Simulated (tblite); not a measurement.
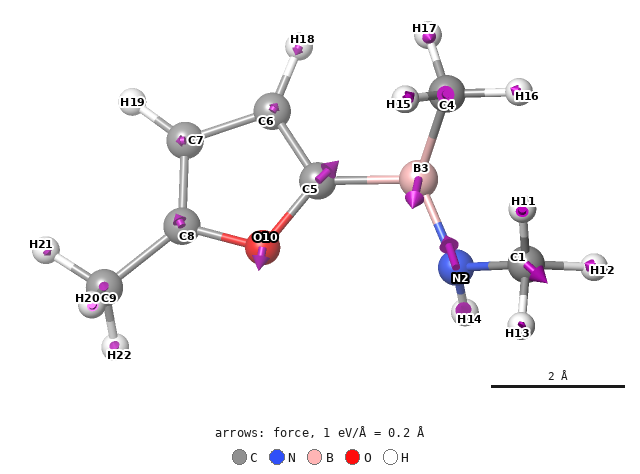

Starting geometry of C₇H₁₂BNO with the computed forces as purple arrows. Style: ball-and-stick. Shown at a tilt.

Method: GFN2-xTB geometry optimisation, gas phase in tblite. 

What follows when this structure is relaxed?

It isn't relaxed: the largest force vector, on N2, is 3.72 eV/Å. The final displacements have little in common with the starting forces (cosine between the two patterns 0.19). The largest move after the best rigid fit is that of H14, 1.47 Å. By element the largest moves are H 1.47 Å, N 0.52 Å, B 0.52 Å, C 0.51 Å, O 0.04 Å. Some distances before and after: N2–B3 1.510 → 1.387 Å, C5–O10 1.317 → 1.369 Å, C1–H12 1.134 → 1.094 Å, N2–H14 1.045 → 1.010 Å. Bond angles that change, for instance: C1–N2–B3 116.3° → 129.1°, H15–C4–H16 115.4° → 106.8°, C4–B3–C5 113.7° → 121.4°. Over 131 geometry steps the energy falls by 31.1 kcal/mol. The run took 3.7 s on 1 thread of Intel(R) Xeon(R) Processor @ 2.50GHz, on a shared host.
